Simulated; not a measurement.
The input:

```
crystal:
  lattice:
    - [0.0, 3.930454, 0.0]
    - [3.930454, 0.0, 0.0]
    - [1.965227, 1.965227, -8.438019]
  atoms:
    - { symbol: Ca, position: [0.395, 0.395, 0.21] }
    - { symbol: Ca, position: [0.605, 0.605, 0.79] }
    - { symbol: Hf, position: [0.0, 0.0, 0.0] }
    - { symbol: O, position: [0.5, 0.0, 0.0] }
    - { symbol: O, position: [0.0, 0.5, 0.0] }
    - { symbol: Br, position: [0.147, 0.147, 0.706] }
    - { symbol: Br, position: [0.853, 0.853, 0.294] }
  symmetry: { tolerance: 0.0003 }
kpoints:
  mp_grid: { grid: [9, 9, 4], shift: [0, 0, 0] }
  band_path:
    path:
      - [0.0, 0.0, 0.0]
      - [0.5, 0.5, 0.5]
      - [0.5, 0.5, 0.25]
      - [0.0, 0.5, 0.0]
      - [0.0, 0.0, 0.0]
      - [0.0, 0.0, -0.5]
      - [0.0, 0.47287845, -0.26356077]
    npoints: 8
magnetization:
  spin_polarized: false
scf:
  occupations: { method: fermi_dirac }
  lower_state_search: "off"
  max_iter: 200
hamiltonian:
  pseudopotentials: { kind: paw }
  xc: pbe
basis:
  ecutwfc: 420
  fft_grid_basis: typed
output:
  forces: true
  stress: true
  eigenvalues: true
  bader: true
  populations: true
  elf: true
  write_potential: true
  volumetric_format: npy
  dos:
    e_range: [-12, 8]
    de: 0.05
    projected: { site_lists: { Br: [Br], Ca: [Ca], Hf: [Hf], O: [O] } }
checkpoint:
  read: saved_state
```

What will the band structure and density of states look like? The path is Γ–X–P–N–Γ–M–S.

A metal: 5 bands cross the Fermi level along this path. At S the nearest levels lie 4.74 eV below and 0.16 eV above the Fermi level. The density of states at the Fermi level is about 4.4 per eV and cell (mean within 0.25 eV), or 0.63 per atom.

The structure was built from a prototype or by substitution, so it need not be a known phase. The atoms aren't at rest in this cell (largest force 3.4 eV/Å), so the relaxed material can differ. The cell is at 21 GPa in this functional. Spin-orbit coupling is left out, which matters for Hf.

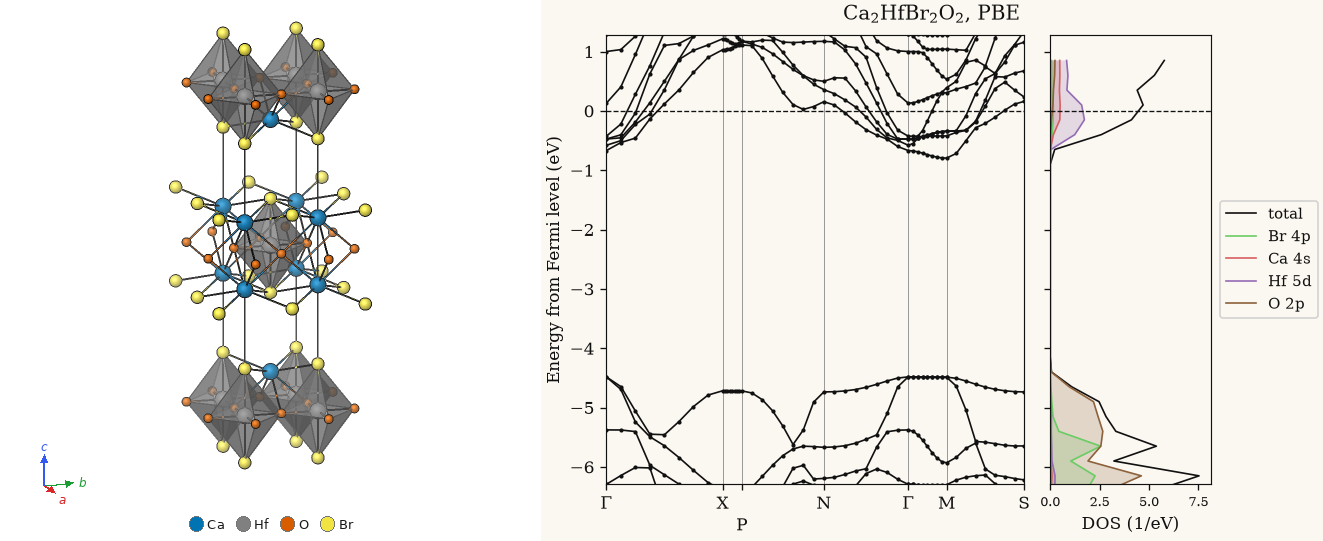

Band structure and density of states, beside the structure. Energies are counted from the Fermi level. The path runs straight from each named point to the next. The partial curves are projected on Löwdin-orthogonalised atomic shells; they sum to less than the total at higher energies, where shells without a projector contribute.

Run time: the run behind this (7 atoms in its input) needed 2.4 min of wall time on one thread (processor not recorded). The program was a development build.
